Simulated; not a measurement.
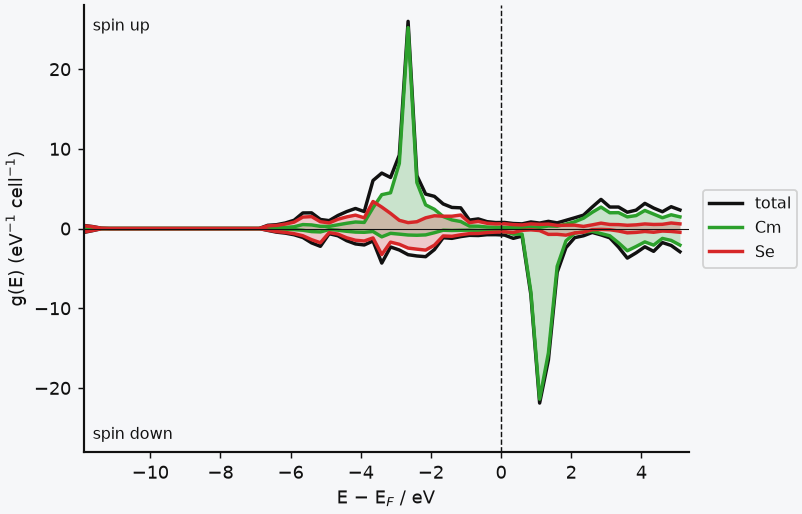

Density of states. Energies are counted from the Fermi level. The partial curves are projected on Löwdin-orthogonalised atomic shells. Spin-down states are drawn negative.

Structure: CmSe₂, space group P1, 6 atoms in the cell, a distorted cell.

DFT with PBE, PAW plane waves, spin-polarised, 5×5×2 k mesh, 420 eV cutoff, Fermi-Dirac smearing of 0.025 eV.

### Metal or insulator, and how many states lie at the Fermi level?

It is a metal. The density of states at the Fermi level is about 1.6 per eV and cell (mean within 0.25 eV), or 0.26 per atom.

### What do the unequal spin channels mean for the moment?

The two spin channels differ: the cell has a net moment of 13.7 μB, with spin up in the majority.

### Which states dominate at the Fermi level?

By projected weight, the states within 0.3 eV of the Fermi level are Se (65 %) and Cm (35 %).

The run may have settled in a state above the lowest, so this need not be the ground state. The atoms aren't at rest in this cell (largest force 3.0 eV/Å), so the relaxed material can differ. The cell is at 10 GPa in this functional. Spin-orbit coupling is left out, which matters for Cm.

Cost: the run behind this (6 atoms in its input) took 73 s of wall time on one thread (processor not recorded). The program was a development build.
